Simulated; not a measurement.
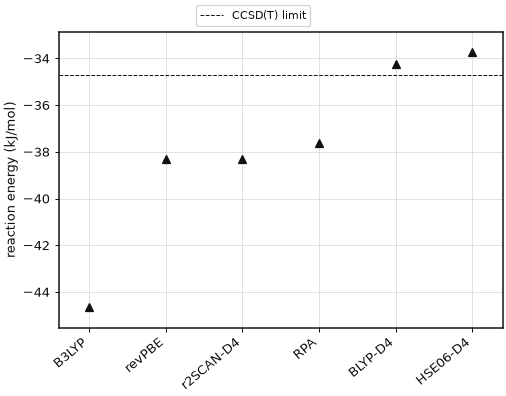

Electronic reaction energy of CH₄ClFSeSi (C[Se][SiH](F)Cl) + HCl (Cl) → SiHCl₂F (F[SiH](Cl)Cl) + CH₄Se (C[SeH]) (SMILES in brackets) at several levels (functionals in def2-TZVPP unless a basis is named), isolated molecules at PBE0-D4 triple-zeta geometries, minima by their frequencies, no zero-point or thermal terms. The line is frozen-core CCSD(T) at the basis limit (MP2 extrapolated from triple and quadruple zeta, plus CCSD(T) less MP2 in a smaller set). RPA holds a correlation term that converges slowly with the basis, so part of the distance to the limit is basis error. No dispersion term is added to B3LYP and revPBE.

Question: What range do the values span, the line included?

Answer: From −44.7 kJ/mol (B3LYP) to −33.7 kJ/mol (HSE06-D4).

Question: What do zero-point energy and temperature add?

Answer: Zero-point change 3.0 kJ/mol; at 298.15 K and 1 bar the CCSD(T) limit plus thermal terms gives an enthalpy of reaction of −35.3 and a free energy of −38.9 kJ/mol (harmonic PBE0-D4 modes, ideal gas).

Known limits of this run: no scalar relativity up to krypton; outer-core shells are correlated without core-valence functions, which makes the correlated values less sure; one conformer of each flexible molecule.
